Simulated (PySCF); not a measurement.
# Geometry relaxation of BSi$_{3}$N$_{3}$H$_{12}$O (part 1 of 2)

- system: BSi$_{3}$N$_{3}$H$_{12}$O, SMILES OB(N[SiH3])N[SiH2]N[SiH3]
- method: PBE0-D3(BJ)/def2-SVP geometry optimisation, gas phase (PySCF 2.14.0)

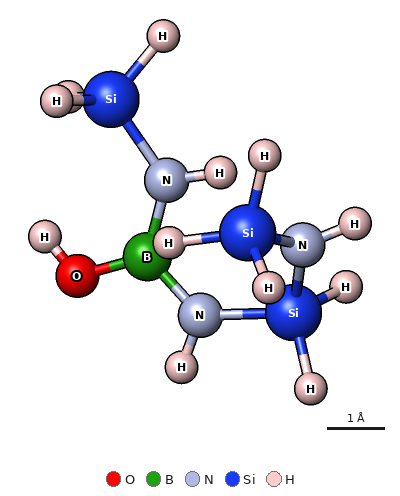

Figure 1. The structure as given in the input (ball-and-stick view, seen at a tilt).

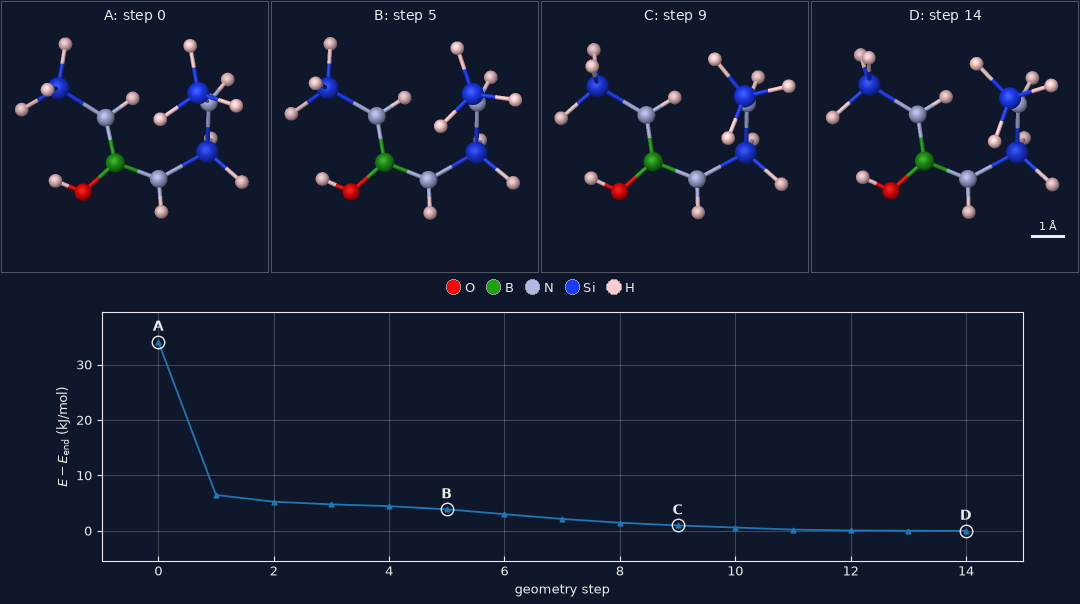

Figure 2. Frames of the relaxation (ball-and-stick view, seen at a tilt) above the curves, on which the letters mark them (steps are counted from 0).

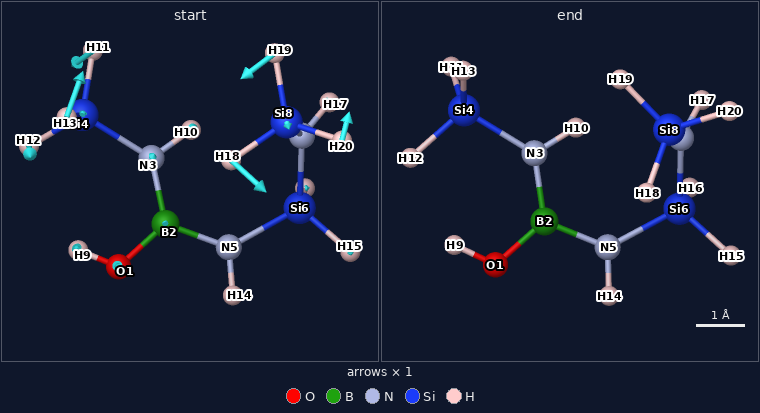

Figure 3. Before (left) and after (right) the relaxation, at one scale (ball-and-stick view, seen at a tilt). The teal arrows give the displacements, at true length. H13 moves most after the best rigid fit: 1.06 Å. Largest moves by element: H 1.06 Å, O 0.24 Å, Si 0.18 Å, N 0.15 Å, B 0.09 Å. Among the contacts that change: Si4–H13 1.436 → 1.495 Å, O1–H9 0.916 → 0.962 Å, Si6–H15 1.453 → 1.496 Å, Si4–H11 1.458 → 1.496 Å. Among the angles that change: N7–Si8–H19 103.9° → 111.1°, H11–Si4–H13 114.5° → 107.6°, N3–Si4–H11 106.0° → 112.7°. Over 14 geometry steps the energy falls by 34.1 kJ/mol. The largest force component goes from 2.5 to 0.011 eV/Å. (Atoms are counted from 1 in the order of the input.)

These pictures come from the run below.

Input file
```
{"job": {"xc": "PBE0", "basis": "def2-SVP", "d3": "d3bj", "grid": 2, "kind": "geom", "shake": 0.01}, "charge": 0, "multiplicity": 1}
O     -1.578136    -0.741270    -2.169040
B     -1.133732    -0.392000    -0.937572
N     -0.299391    -1.262267    -0.196856
Si     0.521376    -2.725850    -0.658302
N     -1.527925     0.868252    -0.417603
Si    -1.170280     1.640402     1.091612
N      0.507111     1.347266     1.502882
Si     1.923223     1.539163     0.504578
H     -1.320552    -1.568500    -2.466289
H      0.008919    -0.875812     0.704818
H      1.056742    -3.291670     0.574733
H     -0.509595    -3.641360    -1.220257
H      1.500239    -2.505561    -1.685226
H     -2.164870     1.382688    -1.009091
H     -1.474041     3.046681     0.891034
H     -1.920349     1.076537     2.227784
H      0.685014     1.385782     2.490893
H      1.599826     1.025621    -0.815637
H      2.949007     0.747919     1.191228
H      2.301551     2.948691     0.429430
```

The first line tells a small driver script what to run in PySCF; the rest is the geometry in Å.

Command:
```bash
OMP_NUM_THREADS=1 python <driver script> task.json out
```

What the program printed
```
step   0  E = -1139.10466094  max force = 0.048591
step   1  E = -1139.11519368  max force = 0.002956
step   2  E = -1139.11565874  max force = 0.001754
step   3  E = -1139.11583900  max force = 0.001426
step   4  E = -1139.11596167  max force = 0.001660
step   5  E = -1139.11618166  max force = 0.001722
step   6  E = -1139.11651172  max force = 0.001874
step   7  E = -1139.11684187  max force = 0.001953
step   8  E = -1139.11710015  max force = 0.001716
step   9  E = -1139.11728731  max force = 0.001464
step  10  E = -1139.11743185  max force = 0.001842
step  11  E = -1139.11757424  max force = 0.001210
step  12  E = -1139.11763218  max force = 0.000578
step  13  E = -1139.11765114  max force = 0.000249
step  14  E = -1139.11765843  max force = 0.000213
optimisation converged
```

Trajectory as extended XYZ (Å, eV, eV/Å), 15 frames, from step=0 to step=14
```
20
Properties=species:S:1:pos:R:3:forces:R:3 step=0 energy=-30996.61665
O    -1.5781   -0.7413   -2.1690   -1.1794   2.4648  -0.0014
B    -1.1337   -0.3920   -0.9376    0.0529  -0.2040   0.0938
N    -0.2994   -1.2623   -0.1969    0.8502  -0.1318   1.1393
Si    0.5214   -2.7258   -0.6583   -1.5290   0.3710   0.4151
N    -1.5279    0.8682   -0.4176   -0.1120   0.5969   0.3099
Si   -1.1703    1.6404    1.0916    0.6680  -0.8516  -0.2594
N     0.5071    1.3473    1.5029   -0.6075  -0.0450  -0.5068
Si    1.9232    1.5392    0.5046   -0.6782  -0.1159   0.6605
H    -1.3205   -1.5685   -2.4663    0.7386  -2.4986  -0.8585
H     0.0089   -0.8758    0.7048   -0.0908  -0.1295  -0.3683
H     1.0567   -3.2917    0.5747    0.4390  -0.3204   0.4066
H    -0.5096   -3.6414   -1.2203   -0.0091  -0.2583  -0.1544
H     1.5002   -2.5056   -1.6852    0.9969   0.0676  -0.7657
H    -2.1649    1.3827   -1.0091   -0.1033   0.1128  -0.2454
H    -1.4740    3.0467    0.8910   -0.3251   0.8161  -0.0249
H    -1.9204    1.0765    2.2278   -0.2775   0.0033   0.3889
H     0.6850    1.3858    2.4909    0.1195  -0.0707   0.5953
H     1.5998    1.0256   -0.8156    0.0221  -0.2106  -0.6988
H     2.9490    0.7479    1.1912    0.6021  -0.2143   0.0423
H     2.3016    2.9487    0.4294    0.4226   0.6183  -0.1680
20
Properties=species:S:1:pos:R:3:forces:R:3 step=1 energy=-30996.90326
O    -1.6488   -0.8299   -2.1168    0.0086   0.0051   0.0330
B    -1.1408   -0.4515   -0.8972   -0.0323   0.0863  -0.0563
N    -0.2526   -1.2801   -0.1301   -0.1060  -0.1202  -0.1327
Si    0.5045   -2.7716   -0.5965    0.1412  -0.0511   0.1108
N    -1.5347    0.8532   -0.4357   -0.0196  -0.0172   0.0673
Si   -1.2182    1.6289    1.0770   -0.1520   0.0238   0.0324
N     0.4501    1.3215    1.4855    0.1044   0.0448   0.1445
Si    1.8793    1.5714    0.5058    0.1267  -0.0227  -0.1024
H    -1.4007   -1.7110   -2.4043    0.0147  -0.0679   0.0075
H     0.1011   -0.8527    0.7207    0.0355   0.1003   0.0822
H     1.1112   -3.3963    0.6176   -0.0931  -0.0169   0.0016
H    -0.4868   -3.7071   -1.2189   -0.0458   0.0545   0.0162
H     1.6084   -2.6051   -1.5883    0.0363   0.0457  -0.1030
H    -2.1462    1.3484   -1.0779    0.0087  -0.0309  -0.0075
H    -1.6012    3.0652    0.8952    0.0859   0.0140  -0.0420
H    -2.0023    1.1400    2.2603    0.0713  -0.0691  -0.0740
H     0.6325    1.2673    2.4868   -0.0210  -0.0001  -0.0574
H     1.6191    1.0917   -0.8812   -0.0216   0.0286   0.0247
H     3.0054    0.7861    1.1052   -0.0770  -0.0014   0.0139
H     2.3344    2.9979    0.4225   -0.0649  -0.0055   0.0411
20
Properties=species:S:1:pos:R:3:forces:R:3 step=2 energy=-30996.91591
O    -1.6236   -0.8594   -2.1211   -0.0281   0.0822  -0.0308
B    -1.1260   -0.4530   -0.9069   -0.0785  -0.0753  -0.0575
N    -0.2585   -1.2881   -0.1250    0.0406   0.0064   0.0902
Si    0.4783   -2.7920   -0.5815    0.0732   0.0020   0.0229
N    -1.5176    0.8549   -0.4548    0.0244  -0.0362   0.0087
Si   -1.1991    1.6104    1.0676   -0.0830   0.0306   0.0558
N     0.4712    1.3097    1.4807    0.0050   0.0244   0.0060
Si    1.8843    1.6306    0.4993    0.0696  -0.0209   0.0059
H    -1.3811   -1.7530   -2.3764   -0.0029  -0.0162   0.0225
H     0.0913   -0.8567    0.7289    0.0353   0.0392  -0.0343
H     1.0311   -3.4472    0.6403   -0.0412  -0.0140  -0.0021
H    -0.5432   -3.6803   -1.2225   -0.0166   0.0036  -0.0148
H     1.5961   -2.6436   -1.5684   -0.0061   0.0072  -0.0045
H    -2.1274    1.3504   -1.0977    0.0118  -0.0094  -0.0054
H    -1.5714    3.0521    0.9099    0.0410  -0.0002  -0.0341
H    -1.9766    1.0803    2.2321    0.0134  -0.0387  -0.0138
H     0.6546    1.2248    2.4782   -0.0188   0.0058  -0.0165
H     1.6154    1.2196   -0.9063   -0.0226   0.0122   0.0006
H     3.0204    0.8354    1.0583   -0.0061  -0.0069  -0.0065
H     2.2958    3.0712    0.4950   -0.0104   0.0045   0.0078
20
Properties=species:S:1:pos:R:3:forces:R:3 step=3 energy=-30996.92082
O    -1.6643   -0.8794   -2.1128    0.0476  -0.0532   0.0145
B    -1.1343   -0.4635   -0.9160   -0.0660   0.0297   0.0621
N    -0.2424   -1.2691   -0.1287    0.0473  -0.0733  -0.0102
Si    0.4927   -2.7780   -0.5714   -0.0272   0.0264  -0.0478
N    -1.5205    0.8467   -0.4701    0.0166   0.0664   0.0106
Si   -1.1986    1.6036    1.0511   -0.0185  -0.0078  -0.0150
N     0.4711    1.3004    1.4705    0.0031   0.0029  -0.0328
Si    1.8981    1.6327    0.5125   -0.0281   0.0267   0.0341
H    -1.4381   -1.7818   -2.3540    0.0006  -0.0007   0.0022
H     0.1267   -0.8068    0.7023   -0.0025   0.0292  -0.0733
H     1.0385   -3.4312    0.6528    0.0079  -0.0165   0.0021
H    -0.5510   -3.6557   -1.1927    0.0135  -0.0208  -0.0258
H     1.5954   -2.6417   -1.5803   -0.0109  -0.0168   0.0563
H    -2.1340    1.3370   -1.1130   -0.0060   0.0119  -0.0024
H    -1.5519    3.0491    0.8904    0.0006  -0.0066  -0.0076
H    -1.9736    1.0557    2.2061   -0.0177   0.0068   0.0285
H     0.6431    1.1985    2.4673   -0.0095   0.0005   0.0382
H     1.6291    1.2719   -0.9061   -0.0088   0.0034  -0.0144
H     3.0160    0.8068    1.0593    0.0261  -0.0111  -0.0135
H     2.3119    3.0711    0.5626    0.0318   0.0028  -0.0057
20
Properties=species:S:1:pos:R:3:forces:R:3 step=4 energy=-30996.92416
O    -1.6837   -0.9132   -2.0907   -0.0181   0.0009  -0.0078
B    -1.1360   -0.4801   -0.9084    0.0021  -0.0275   0.0634
N    -0.2274   -1.2881   -0.1415    0.0556   0.0234   0.0510
Si    0.4853   -2.8046   -0.5967   -0.0617   0.0388  -0.0419
N    -1.5103    0.8360   -0.4661    0.0073   0.0152  -0.0497
Si   -1.1977    1.6196    1.0441    0.0672  -0.0837  -0.0262
N     0.4712    1.3312    1.4812    0.0162  -0.0182  -0.0574
Si    1.9086    1.6680    0.5390   -0.0854   0.0293   0.0423
H    -1.4650   -1.8221   -2.3145   -0.0026   0.0167  -0.0023
H     0.1687   -0.8170    0.6715   -0.0071   0.0047  -0.0318
H     1.0215   -3.4798    0.6195    0.0196  -0.0140   0.0028
H    -0.5763   -3.6608   -1.2207    0.0182  -0.0015  -0.0176
H     1.5831   -2.6788   -1.6110    0.0053  -0.0181   0.0561
H    -2.1245    1.3194   -1.1136   -0.0228   0.0234  -0.0095
H    -1.5447    3.0624    0.8532   -0.0291  -0.0081  -0.0001
H    -1.9775    1.0812    2.2008   -0.0205   0.0365   0.0265
H     0.6310    1.2319    2.4804   -0.0074  -0.0073   0.0341
H     1.6396    1.3286   -0.8852   -0.0005   0.0005  -0.0141
H     3.0198    0.8282    1.0788    0.0245  -0.0069  -0.0151
H     2.3281    3.1042    0.6096    0.0391  -0.0040  -0.0029
20
Properties=species:S:1:pos:R:3:forces:R:3 step=5 energy=-30996.93014
O    -1.6911   -0.9302   -2.0808   -0.0637   0.0339  -0.0173
B    -1.1426   -0.4757   -0.9073    0.0279  -0.0885  -0.0393
N    -0.2263   -1.2753   -0.1387   -0.0120   0.0296   0.0176
Si    0.4910   -2.7962   -0.5727   -0.0884   0.0341  -0.0118
N    -1.5136    0.8477   -0.4818    0.0222  -0.0511  -0.0313
Si   -1.1953    1.6110    1.0371    0.0409  -0.0446  -0.0251
N     0.4732    1.3059    1.4671    0.0326   0.0037  -0.0019
Si    1.9034    1.6773    0.5261   -0.0516  -0.0001   0.0042
H    -1.4747   -1.8451   -2.2824    0.0041   0.0207  -0.0062
H     0.1703   -0.7858    0.6619    0.0501   0.0019   0.0324
H     0.9724   -3.4873    0.6581    0.0133  -0.0085   0.0038
H    -0.5497   -3.6429   -1.2456    0.0116   0.0273   0.0004
H     1.6299   -2.6794   -1.5372    0.0373  -0.0034   0.0236
H    -2.1261    1.3343   -1.1293    0.0021  -0.0134   0.0171
H    -1.5266    3.0583    0.8578   -0.0369   0.0044   0.0203
H    -1.9792    1.0637    2.1887    0.0009   0.0491   0.0065
H     0.6333    1.1696    2.4627   -0.0068   0.0126  -0.0029
H     1.5968    1.4300   -0.9106    0.0015   0.0065   0.0055
H     3.0133    0.7878    0.9861    0.0004   0.0011  -0.0109
H     2.3557    3.0986    0.6704    0.0145  -0.0152   0.0153
```

Run time: the PBE0-D3(BJ)/def2-SVP geometry optimisation behind this (20 atoms in its input) took 6.2 min of wall time on one thread of Arm Neoverse V1, with a peak memory of 1.1 GiB. The host was shared with other jobs.
